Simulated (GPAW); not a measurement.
**Excited-state calculation of SiNH3O (part 1 of 2)**

SiNH3O, SMILES N[Si]O, computed with DELTA-SCF (HCTH407)/dz(dzp), UKS, scalar-relativistic datasets (GPAW 26.7.0).

The run did not end well. The geometry comes from this level: GFN2-xTB.

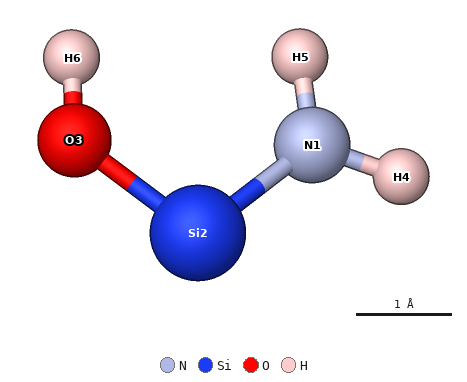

*The input geometry (ball-and-stick view, seen at a tilt; atoms are numbered from 1 in the order of the input).*

### The input (run.py)
```python
from ase.io import read
from gpaw import GPAW, setup_paths
from gpaw.atom.configurations import parameters
from gpaw.atom.generator import Generator
from gpaw.directmin.tools import excite
from gpaw.mom import prepare_mom_calculation

# Atomic positions
molecule = read('run.sdf')
molecule.set_cell([13.0, 13.0, 13.0])
molecule.center()

# PAW datasets for this functional
for symbol in ['H', 'N', 'O', 'Si']:
    Generator(symbol, xcname='HCTH407', scalarrel=True, nofiles=True, txt=None).run(**parameters[symbol])
setup_paths.insert(0, '.')

# GPAW settings
calc = GPAW(mode='lcao',
            basis='dz(dzp)',
            h=0.28,
            xc='HCTH407',
            spinpol=True,
            nbands='nao',
            mixer={'name': 'msr1', 'beta': 0.02, 'nmaxold': 1, 'weight': 1.0},
            maxiter=60,
            symmetry='off',
            occupations={'name': 'fixed-uniform'},
            txt='-')
molecule.calc = calc
e0 = molecule.get_potential_energy()
calc.write('gs.gpw', mode='all')

# Excited determinants
gaps = {}
for name, spins in [('mixed', (0, 0)), ('triplet', (0, 1))]:
    calc = GPAW('gs.gpw', txt=f'{name}.txt')
    molecule = calc.get_atoms()
    f_sn = excite(calc, 0, 1, spin=spins)
    prepare_mom_calculation(calc, molecule, f_sn)
    gaps[name] = molecule.get_potential_energy() - e0
    print(f'{name:8} {gaps[name]:.3f} eV')
singlet = 2 * gaps['mixed'] - gaps['triplet']
print(f'Spin-purified singlet   {singlet:.3f} eV')
```

### File run.sdf
```

     RDKit          3D

  6  5  0  0  0  0  0  0  0  0999 V2000
   -0.7739    0.1238   -0.5175 N   0  0  0  0  0  0  0  0  0  0  0  0
    0.6498   -0.8336   -0.6074 Si  0  0  0  0  0  3  0  0  0  0  0  0
    1.4581   -0.3991    0.7346 O   0  0  0  0  0  0  0  0  0  0  0  0
   -1.4983    0.0841   -1.2128 H   0  0  0  0  0  0  0  0  0  0  0  0
   -0.9942    0.7876    0.2158 H   0  0  0  0  0  0  0  0  0  0  0  0
    1.1585    0.2372    1.3873 H   0  0  0  0  0  0  0  0  0  0  0  0
  2  1  1  0
  3  2  2  0
  4  1  1  0
  5  1  1  0
  6  3  1  0
M  CHG  2   2  -1   3   1
M  END
$$$$
```

Machine: 1 thread of AMD EPYC (Zen 3), 24 GiB of memory available, shared host.

Run as:
```bash
python run.py > run.log
```

### Log
```
__  _  _
 | _ |_)|_||  |
 |__||  | ||/\| - 26.7.0

units:  Angstrom and eV
cores:  1
OpenMP: False

Versions:
  Python: 3.12.14
  ASE:    3.29.0
  Numpy:  2.5.5
  Scipy:  1.18.1
  Libxc:  7.0.0

        _gpaw.cpython-312-x86_64-linux-gnu.so

Input parameters:
  mode=LCAO(),
  basis={'default': 'dz(dzp)'},
  h=0.28,
  maxiter=60,
  mixer=MSR1(name='msr1', nmaxold=1, beta=0.02, reg=0.005, gb_scale=1.0, max_A=0.75, trust_scale=1.0, soft_lim=4.0, hard_lim=6.0, weight=1.0, sigma=0.015, g_ss=None),
  nbands='nao',
  occupations=Occupations(name='fixed-uniform'),
  spinpol=True,
  symmetry=Symmetry(point_group=False, time_reversal=False),
  xc=XC(name='HCTH407')
         .-------------------------------.
        /|                               |
       / |                               |
      /  |                               |
     /   |                               |
    /    |                               |
   /     |                               |
  /      |                               |
 *       |                               |
 |       |                               |
 |       |              H                |
 |       |         H    O                |
 |       |                               |
 |       |         N  Si                 |
 |       |       H                       |
 |       |                               |
 |       .-------------------------------.
 |      /                               /
 |     /                               /
 |    /                               /
 |   /                               /
 |  /                               /
 | /                               /
 |/                               /
 *-------------------------------*

Atoms  # Å, Bohr magnetons
|   | symbol |        x |        y |        z |    initial magnetic moments |
|---|--------|----------|----------|----------|-----------------------------|
| 0 |      N | 5.746200 | 6.646800 | 5.895250 | ( 0.0000,  0.0000,  0.0000) |
| 1 |     Si | 7.169900 | 5.689400 | 5.805350 | ( 0.0000,  0.0000,  0.0000) |
| 2 |      O | 7.978200 | 6.123900 | 7.147350 | ( 0.0000,  0.0000,  0.0000) |
| 3 |      H | 5.021800 | 6.607100 | 5.199950 | ( 0.0000,  0.0000,  0.0000) |
| 4 |      H | 5.525900 | 7.310600 | 6.628550 | ( 0.0000,  0.0000,  0.0000) |
| 5 |      H | 7.678600 | 6.760200 | 7.800050 | ( 0.0000,  0.0000,  0.0000) |

Unit cell  # Å
| periodic |         x |         y |         z |   lengths |    angles |
|----------|-----------|-----------|-----------|-----------|-----------|
|       no | 13.000000 |  0.000000 |  0.000000 | 13.000000 | 90.000000 |
|       no |  0.000000 | 13.000000 |  0.000000 | 13.000000 | 90.000000 |
|       no |  0.000000 |  0.000000 | 13.000000 | 13.000000 | 90.000000 |

Number of symmetries: 1
Symmetry operations  # r_c * U_cc + t_c -> r_c
|   | kind |            matrix            |
|---|------|------------------------------|
| 0 |  E   |  1, 0, 0,  0, 1, 0,  0, 0, 1 |

BZ-sampling:
  Number of BZ points: 1
  Number of IBZ points: 1

  Monkhorst-Pack size: [1, 1, 1]
  Monkhorst-Pack shift: [0, 0, 0]

K-points  # in reciprocal-cell coordinates
|   |                                coordinates |     weight |
|---|--------------------------------------------|------------|
| 0 | (  0.00000000,   0.00000000,   0.00000000) | 1.00000000 |

basis functions: 30
Spin-components: 2 (collinear spins)
Bands:           30
Projectors:      24
Spin-degeneracy: 1
Datatype:        <class 'float'>

  Storage: CPU
  Wave functions: 14_400 bytes (14_400 per core)

Parallelization:
  kpt:    1
  domain: 1
  band:   1

Density:
  Valence electrons: 18.0
  Components: 2
  Grid points: [48 48 48]
  Charge: 0.0  # |e|

Potential:
  Grid points: [48 48 48]

species:
  N:
    name:    Nitrogen
    Z:       7.0
    valence: 5
    core:    2
    charge:  0.0  # [|e|]
    file:    N.HCTH407
    compensation charges:
      type: gauss
      rc: 0.18  # [Å]
      lmax: 2
    cutoffs:
      filter: 1.11  # [Å]
      core: 0.96  # [Å]
    projectors
    | kind |    occ | energy [eV] | rcut [Å] |
    |------|--------|-------------|----------|
    |   2s |  2.000 |     -18.974 |    0.603 |
    |   2p |  3.000 |      -7.299 |    0.529 |
    |    s |        |       8.238 |    0.603 |
    |    p |        |      19.912 |    0.529 |
    |    d |        |       0.000 |    0.577 |

    LCAO basis set for N:
      Name: dz(dzp)
      File: N.dzp.basis.gz
      Number of radial functions: 4
      Number of spherical harmonics: 8
        l=0, rc=4.8594 Bohr: 2s-sz confined orbital
        l=1, rc=6.0625 Bohr: 2p-sz confined orbital
        l=0, rc=2.6094 Bohr: 2s-dz split-valence wave
        l=1, rc=3.2656 Bohr: 2p-dz split-valence wave
      Number of RI-basis functions 0

  Si:
    name:    Silicon
    Z:       14.0
    valence: 4
    core:    10
    charge:  0.0  # [|e|]
    file:    Si.HCTH407
    compensation charges:
      type: gauss
      rc: 0.33  # [Å]
      lmax: 2
    cutoffs:
      filter: 1.86  # [Å]
      core: 2.06  # [Å]
    projectors
    | kind |    occ | energy [eV] | rcut [Å] |
    |------|--------|-------------|----------|
    |   3s |  2.000 |     -10.944 |    1.058 |
    |   3p |  2.000 |      -4.222 |    1.058 |
    |    s |        |      16.267 |    1.058 |
    |    p |        |      22.989 |    1.058 |
    |    d |        |       0.000 |    1.058 |

    LCAO basis set for Si:
      Name: dz(dzp)
      File: Si.dzp.basis.gz
      Number of radial functions: 4
      Number of spherical harmonics: 8
        l=0, rc=6.8594 Bohr: 3s-sz confined orbital
        l=1, rc=9.0625 Bohr: 3p-sz confined orbital
        l=0, rc=3.8906 Bohr: 3s-dz split-valence wave
        l=1, rc=5.2344 Bohr: 3p-dz split-valence wave
      Number of RI-basis functions 0

  O:
    name:    Oxygen
    Z:       8.0
    valence: 6
    core:    2
    charge:  0.0  # [|e|]
    file:    O.HCTH407
    compensation charges:
      type: gauss
      rc: 0.21  # [Å]
      lmax: 2
    cutoffs:
      filter: 1.17  # [Å]
      core: 0.83  # [Å]
    projectors
    | kind |    occ | energy [eV] | rcut [Å] |
    |------|--------|-------------|----------|
    |   2s |  2.000 |     -24.402 |    0.688 |
    |   2p |  4.000 |      -9.296 |    0.598 |
    |    s |        |       2.810 |    0.688 |
    |    p |        |      17.916 |    0.598 |
    |    d |        |       0.000 |    0.619 |

    LCAO basis set for O:
      Name: dz(dzp)
      File: O.dzp.basis.gz
      Number of radial functions: 4
      Number of spherical harmonics: 8
        l=0, rc=4.3438 Bohr: 2s-sz confined orbital
        l=1, rc=5.3906 Bohr: 2p-sz confined orbital
        l=0, rc=2.2969 Bohr: 2s-dz split-valence wave
        l=1, rc=2.8906 Bohr: 2p-dz split-valence wave
      Number of RI-basis functions 0

  H:
    name:    Hydrogen
    Z:       1.0
    valence: 1
    core:    0
    charge:  0.0  # [|e|]
    file:    H.HCTH407
    compensation charges:
      type: gauss
      rc: 0.15  # [Å]
      lmax: 2
    cutoffs:
      filter: 0.85  # [Å]
      core: 0.53  # [Å]
    projectors
    | kind |    occ | energy [eV] | rcut [Å] |
    |------|--------|-------------|----------|
    |   1s |  1.000 |      -6.756 |    0.476 |
    |    s |        |      20.455 |    0.476 |
    |    p |        |       0.000 |    0.476 |

    LCAO basis set for H:
      Name: dz(dzp)
      File: H.dzp.basis.gz
      Number of radial functions: 2
      Number of spherical harmonics: 2
        l=0, rc=6.4219 Bohr: 1s-sz confined orbital
        l=0, rc=3.6094 Bohr: 1s-dz split-valence wave
      Number of RI-basis functions 0

Reference energy: -11454.389231  # eV

eigensolver:
  <gpaw.new.lcao.eigensolver.LCAOEigensolver object at 0x73116d4e7920>
density mixing:
  MSR1-Mixer
  Pratt-step length: 0.02
  Maximum mixing coefficient: 0.75
  Old densities: 1
  SVD Regularization: 0.005
  Good broyden scale: 1.0
  Trust region scale: 1.0
  Backstep threshold: 4.0
  History deletion threshold: 6.0
  No metric

occupation numbers:
  Fixed-uniform occupations:
  [[1. 1. 1. 1. 1. 1. 1. 1. 1. 0. 0. 0. 0. 0. 0. 0. 0. 0. 0. 0. 0. 0. 0. 0.
    0. 0. 0. 0. 0. 0.]
   [1. 1. 1. 1. 1. 1. 1. 1. 1. 0. 0. 0. 0. 0. 0. 0. 0. 0. 0. 0. 0. 0. 0. 0.
    0. 0. 0. 0. 0. 0.]]

FastPoissonSolver using
    Stencil: 6*3+1=19 point O(h^6) finite-difference Laplacian
    FFT axes: []
    FST axes: [np.int64(0), np.int64(1), np.int64(2)]

xc functional:
  name: HCTH407 with 2 nearest neighbor stencil
interpolation: tri-quintic # 5. degree polynomial
```

Timing: the GPAW run behind this (6 atoms in its input) lasted 59 s of wall time on one thread of AMD EPYC 7B13 (Zen 3). The machine was shared, so the time is rough.
